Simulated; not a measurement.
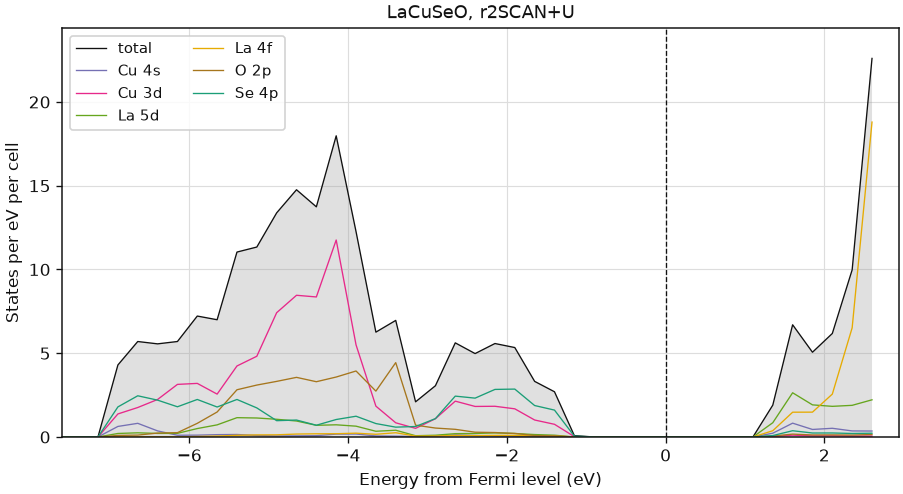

Simulated data, not a measurement (program: the program).

Density of states. Energies are counted from the Fermi level. The partial curves are projected on Löwdin-orthogonalised atomic shells.

Input of the run:

```
crystal:
  lattice:
    - [3.915448, 0.032413, 0.058027]
    - [0.032413, 4.059426, 0.021599]
    - [0.125518, 0.046721, 9.18479]
  atoms:
    - { symbol: Cu, position: [0.269456, 0.694288, 0.504672] }
    - { symbol: Cu, position: [0.776195, 0.229392, 0.496741] }
    - { symbol: La, position: [0.27593, 0.175732, 0.135958] }
    - { symbol: La, position: [0.728922, 0.774117, 0.855645] }
    - { symbol: Se, position: [0.29643, 0.279788, 0.649665] }
    - { symbol: Se, position: [0.750023, 0.719584, 0.312937] }
    - { symbol: O, position: [0.209411, 0.783282, 0.971753] }
    - { symbol: O, position: [0.748352, 0.316162, 0.9991] }
kpoints:
  mp_grid: { grid: [5, 5, 2], shift: [0.5, 0.0, 0.0] }
magnetization:
  spin_polarized: true
scf:
  occupations: { method: fermi_dirac }
  lower_state_search: "off"
  max_iter: 200
hamiltonian:
  pseudopotentials: { kind: paw }
  xc: r2scan
  hubbard: { projectors: atomic, sites: [{ species: Cu, l: d, u_eff: 3.91 }] }
basis:
  ecutwfc: 500
  fft_grid_basis: typed
output:
  forces: true
  stress: true
  eigenvalues: true
  bader: true
  populations: true
  elf: true
  write_potential: true
  volumetric_format: npy
  dos:
    e_range: [-12, 8]
    de: 0.05
    projected: { site_lists: { Cu: [Cu], La: [La], O: [O], Se: [Se] } }
checkpoint:
  read: saved_state
```

Question: Where is the centre of the Cu 3d band?

Answer: Over the range shown, the centre of the Cu 3d weight lies 4.5 eV below the Fermi level, and the shell is essentially full.

The atoms aren't at rest in this cell (largest force 2.8 eV/Å), so the relaxed material can differ. The run started without moments. The cell is at 5 GPa in this functional.

Run time: the run behind this (8 atoms in its input) needed 3.2 min of wall time on one thread (processor not recorded). The program was a development build.
